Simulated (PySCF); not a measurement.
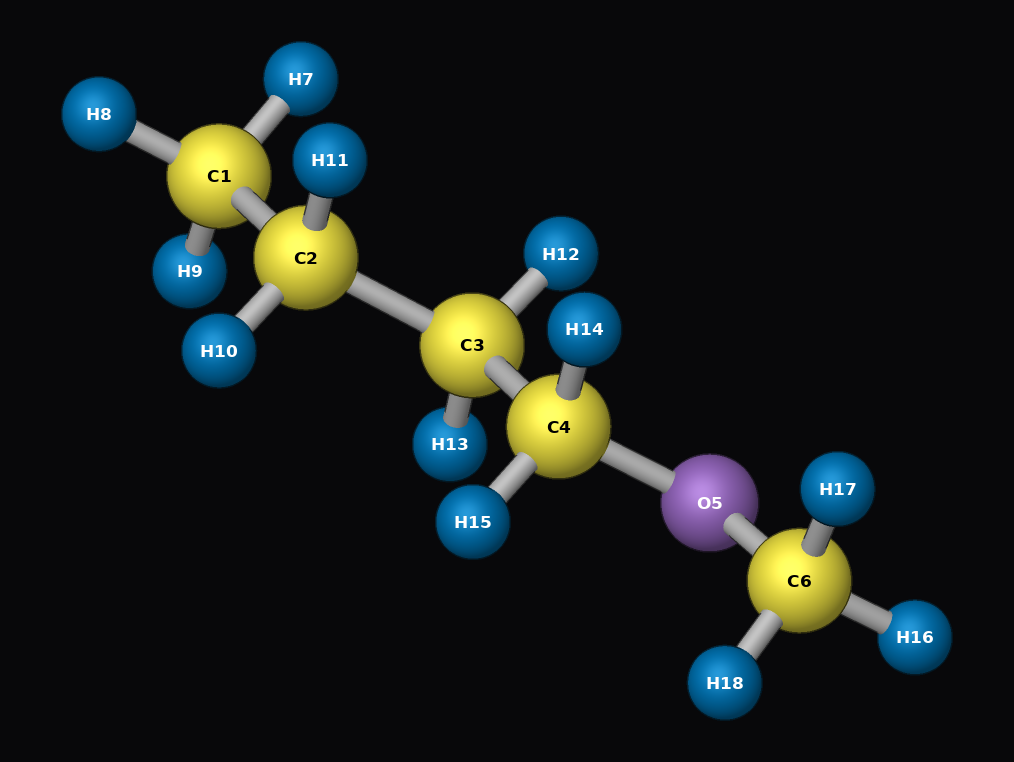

The computed structure is the end point of a PBE0-D3(BJ)/def2-SVP optimisation. No frequency run is at hand to confirm it as a minimum. Level of theory: GIAO PBE0/pcSseg-1 NMR shielding, non-relativistic, gas phase (PySCF 2.14.0). Principal shieldings σ11 ≤ σ22 ≤ σ33, span Ω = σ33 − σ11, skew κ = 3(σiso − σ22)/Ω.

Give the shielding tensors of the O atoms.

```tsv
atom	σ11	σ22	σ33	σiso	Ω	κ
O5	285.9	309.3	332.9	309.3	47.0	0.00
```

Shieldings and span in ppm.

Cost: the PBE0/pcSseg-1 NMR shielding run behind this (18 atoms in its input) took 19 s of wall time on one thread of Intel Xeon Platinum 8488C, with a peak memory of 0.81 GiB. The host was shared, so the time is rough.
